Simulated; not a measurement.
# Heat capacity of NaF from its phonons

A single layer of NaF with a square cell, 2.4 Å from its lowest to its highest nuclei, a = 3.192 Å in the plane. The phonons behind the curve were computed with PBEsol by density-functional perturbation theory on 4 × 4 × 1 wavevectors (a plane-wave cutoff of 420 eV and 8 × 8 × 1 k-points).

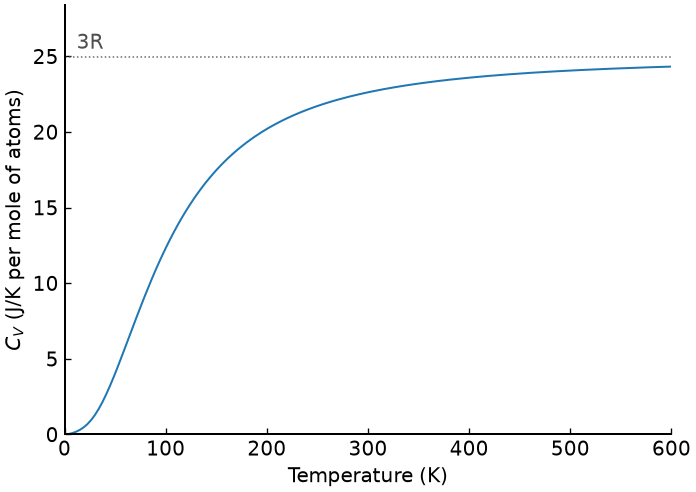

At 300 K the heat capacity is 22.6 J/K per mole of atoms, 91 % of the classical 3R = 24.9. It passes half of the classical value at 101 K. The highest phonon frequency is 379 cm⁻¹, which corresponds to 545 K: far below that temperature the stiffest modes are hardly excited. All of this is harmonic, at constant volume.

Cost of the run (DFPT phonons, PBEsol, NaF, 4 atoms, k-mesh 8×8×1, cutoff 420 eV, q-mesh 4×4×1): 3.5 min of wall time on 4 threads of Arm Neoverse V2, shared host.
